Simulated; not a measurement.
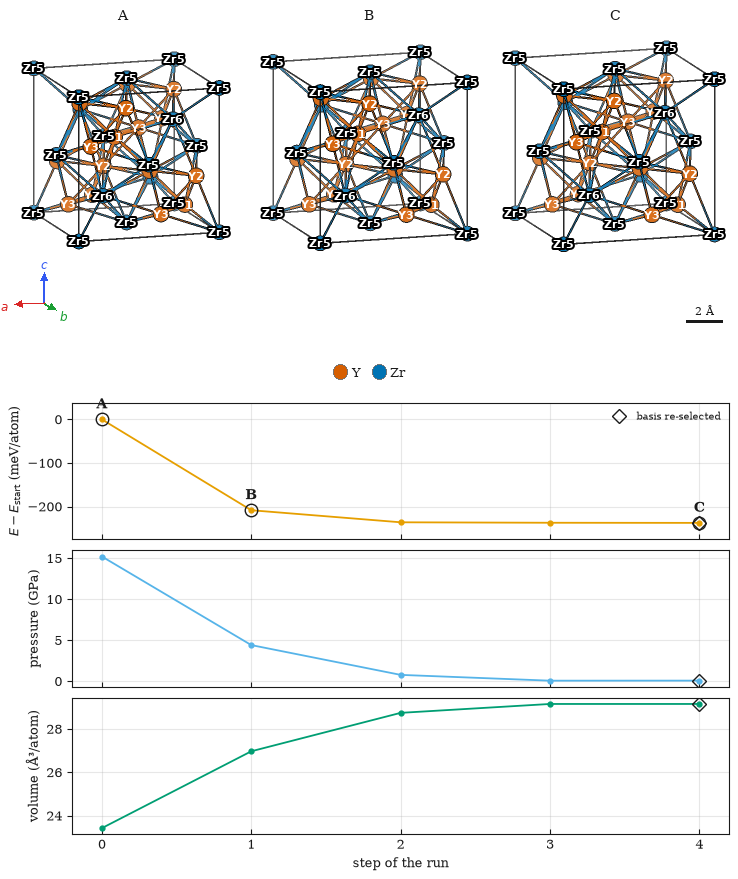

Frames of a relaxation of crystalline Y$_{2}$Zr (built on the cubic Laves (C15)_227 type) (coarse preliminary run), marked on the history of the run. The picture is a ball-and-stick view of the conventional cell (4 times the calculation's cell), seen from a free direction. Lengths and directions refer to the drawn axes.

Case: cubic Laves (C15) type (Fd-3m, No. 227).

Level of theory: DFT PBE, scalar-relativistic, plane waves, PAW.

Input file:
```yaml
crystal:
  lattice:
    - [0.0, 4.1267959154, 4.1267959154]
    - [4.1267959154, 0.0, 4.1267959154]
    - [4.1267959154, 4.1267959154, 0.0]
  atoms:
    - { symbol: "Y", position: [0.625, 0.625, 0.625] }
    - { symbol: "Y", position: [0.125, 0.625, 0.625] }
    - { symbol: "Y", position: [0.625, 0.625, 0.125] }
    - { symbol: "Y", position: [0.625, 0.125, 0.625] }
    - { symbol: Zr, position: [0.0, 0.0, 0.0] }
    - { symbol: Zr, position: [0.25, 0.25, 0.25] }
basis:
  ecutwfc: 420
kpoints:
  mp_grid: { grid: [4, 4, 4] }
hamiltonian:
  xc: pbe
scf:
  occupations: { method: gaussian, width: 0.1 }
  lower_state_search: "off"
output:
  forces: true
  stress: true
  eigenvalues: true
relax:
  adjacent_minimum: "off"
  f_tol: 0.04
  max_steps: 70
  cell: { stress_tol: 0.4 }
```

Command:
```bash
dft run input.yaml --threads 1 --pin off --max-ram 2560MiB --backend cpu --events-out ev --progress --plain --runs-dir out
```

Question: What happens along the run?

Answer: The atoms keep their places relative to the cell (all moves are under 0.005 Å). Cell: a = b = c 8.254 → 8.878 Å (+7.6 %). Volume +24.4 %. Near-neighbour distances that change, for instance: Zr5–Zr6 3.574 → 3.844 Å, Y1–Zr5 3.422 → 3.681 Å, Y1–Y2 2.918 → 3.139 Å. The space group stays Fd-3m (No. 227). After 3 accepted moves (4 points after the start) the energy has fallen by 237 meV per atom. All forces vanish by symmetry, so only the cell relaxes. Pressure: 15.21 GPa at the start and 0.08 GPa at the end. At 1 point the geometry stayed and the basis and grid were re-selected for the new cell (energy shift of 0.3 meV per atom at most each time). The run took 19 s on 1 thread of Arm Neoverse V1, with other jobs on the host, peak memory 0.44 GiB. Energy changes below include the shifts from bases selected anew. From step 0 to 1: volume +15.1 %, energy −208 meV per atom. From step 1 to 4: volume +8.1 %, energy −29.0 meV per atom.
